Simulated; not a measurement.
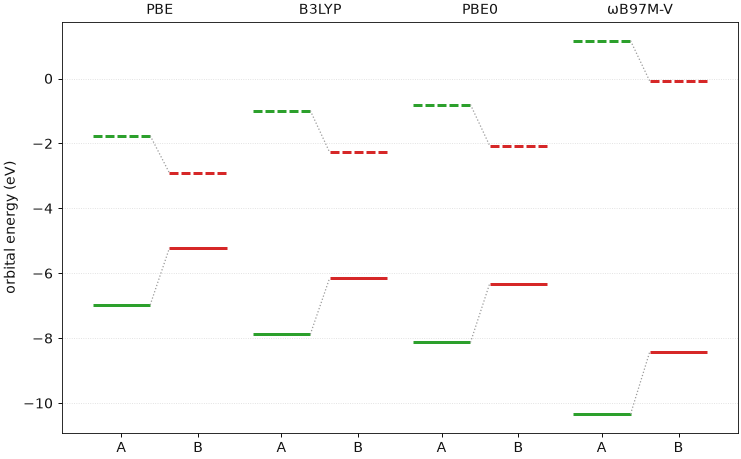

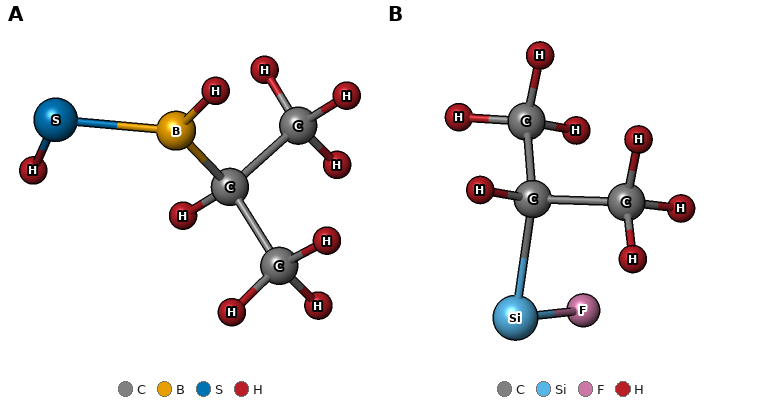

One change: A, C₃H₉BS (SMILES CC(C)BS), becomes B, C₃H₇FSi (SMILES CC(C)[Si]F). BH₂S (bound through B) on C is replaced by SiF (bound through Si). HOMO (solid) and LUMO (dashed) computed in def2-TZVPP at PBE0-D4/def2-TZVP geometries, both minima by their frequencies, gas phase. Empty levels above zero depend strongly on the basis.

What does the change do to HOMO and LUMO?

PBE: the HOMO rises by 1.75 eV, the LUMO falls by 1.15 eV, and the separation goes from 5.21 to 2.31 eV. B3LYP: the HOMO rises by 1.72 eV, the LUMO falls by 1.28 eV, and the separation goes from 6.89 to 3.89 eV. PBE0: the HOMO rises by 1.81 eV, the LUMO falls by 1.27 eV, and the separation goes from 7.33 to 4.25 eV. ωB97M-V: the HOMO rises by 1.92 eV, the LUMO falls by 1.25 eV, and the separation goes from 11.50 to 8.33 eV.

Do the functionals agree on the effect?

They agree on the direction for both levels; the HOMO shift lies between 1.72 and 1.92 eV and the LUMO shift between −1.28 and −1.15 eV, while the separations themselves differ by up to 6.3 eV between functionals.

Known limits of this run: one conformer of each flexible molecule.
